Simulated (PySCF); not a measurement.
C$_{6}$H$_{9}$FO

```yaml
atoms:
  - { symbol: C, position_ang: [-1.8827, -0.5782, -1.5676] }
  - { symbol: C, position_ang: [-1.1291, -0.3417, -0.2646] }
  - { symbol: C, position_ang: [0.2074, 0.3605, -0.5191] }
  - { symbol: C, position_ang: [0.9591, 0.6293, 0.7702] }
  - { symbol: C, position_ang: [0.9642, 1.8162, 1.2963] }
  - { symbol: O, position_ang: [0.9228, 2.8780, 1.7696] }
  - { symbol: C, position_ang: [1.7668, -0.4848, 1.3683] }
  - { symbol: F, position_ang: [2.9561, -0.6502, 0.6829] }
  - { symbol: H, position_ang: [-2.8278, -1.0794, -1.3739] }
  - { symbol: H, position_ang: [-2.0904, 0.3669, -2.0646] }
  - { symbol: H, position_ang: [-1.2962, -1.1986, -2.2414] }
  - { symbol: H, position_ang: [-1.7358, 0.2740, 0.4027] }
  - { symbol: H, position_ang: [-0.9545, -1.2979, 0.2328] }
  - { symbol: H, position_ang: [0.8377, -0.2616, -1.1584] }
  - { symbol: H, position_ang: [0.0236, 1.3024, -1.0382] }
  - { symbol: H, position_ang: [2.0355, -0.2842, 2.4093] }
  - { symbol: H, position_ang: [1.2362, -1.4386, 1.2856] }
```

Geometry: GFN2-xTB.

These are results of PySCF, PBE0/pcSseg-1, SCF density, gas phase, non-relativistic, not measurements.

What can the converged electron density and electron localisation function tell about the bonding?

Answer. C–O (1.16 Å): ρ at the midpoint is about 3.6 e/Å³; the ELF peaks at about 0.85 between the atoms: a short, multiple covalent bond.
C–C (1.30 Å): the density is about 2.3 e/Å³ at the midpoint; the ELF peaks at about 0.90 between the atoms: a multiple bond.
C–H (1.09 Å): ρ is about 2.1 e/Å³ halfway; the ELF climbs to about 1 towards the hydrogen, as it does in any bond to H; an ordinary covalent bond to hydrogen.
C–C (1.50 Å): ρ is about 1.7 e/Å³ halfway; the ELF peaks at about 0.95 between the atoms: a covalent bond.

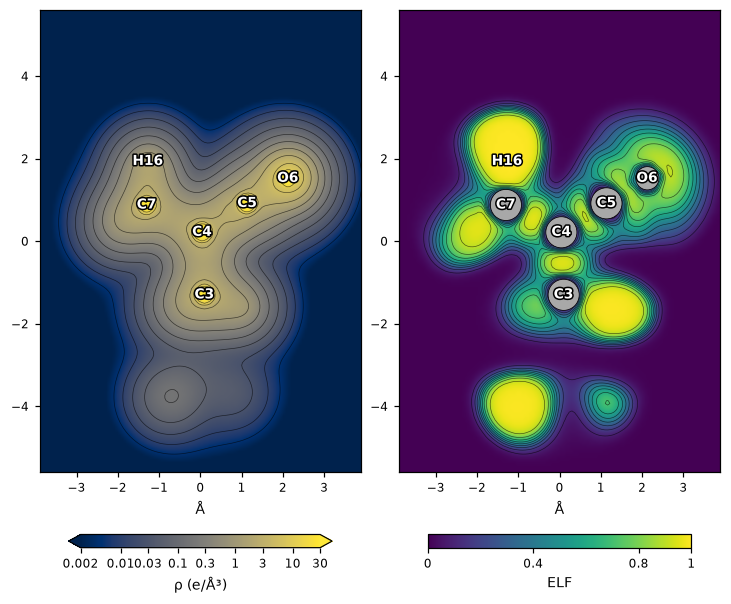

Computed electron density and electron localisation function on the plane of atoms C3, C4 and C5, in this order. Grey discs cover the atomic cores in the ELF map. 

Time and hardware: the PBE0/pcSseg-1 NMR shielding run behind this (17 atoms in its input) took 58 s of wall time on one thread of Arm Neoverse N1, with a peak memory of 0.9 GiB. The host was shared with other jobs.
